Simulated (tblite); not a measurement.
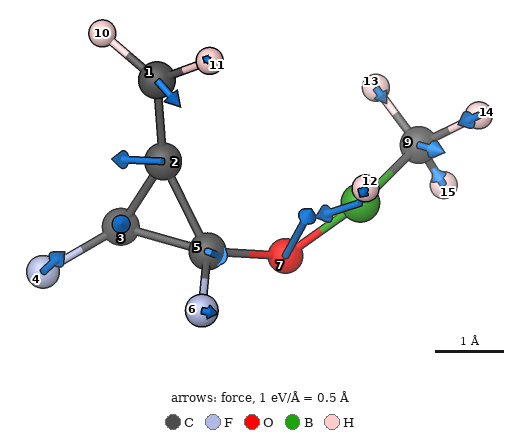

Starting geometry of C₅H₆BF₂O (multiplicity 2) with the computed forces as blue arrows. Style: ball-and-stick. Shown at a tilt.

All numbers below come from GFN2-xTB geometry optimisation, gas phase in tblite 0.8.0. 

Is this structure relaxed? If not, where do the atoms go?

It isn't relaxed: the largest force vector, on the O atom, is 2.82 eV/Å. The final displacements follow the starting forces only in part (cosine between the two patterns 0.31). The largest moves after the best rigid fit, 2.02 Å, are those of H atoms. Largest moves by element: H 2.02 Å, O 1.15 Å, F 1.09 Å, C 0.95 Å, B 0.28 Å. Near-neighbour distances that change, for instance: C–C 1.485 → 1.364 Å, B–O 1.465 → 1.345 Å, C–F 1.380 → 1.322 Å, C–C 1.506 → 1.465 Å. Bond angles that change, for instance: F–C–C 117.1° → 144.4°, C–C–F 118.8° → 145.8°, C–O–B 112.0° → 128.5°. Groups turn about C–O by about 100°, B–C by about 45°, B–O by about 35°. Over 220 geometry steps the energy falls by 96.7 kJ/mol. The run took 1.1 s on 1 thread of Arm Neoverse V2 (shared host).
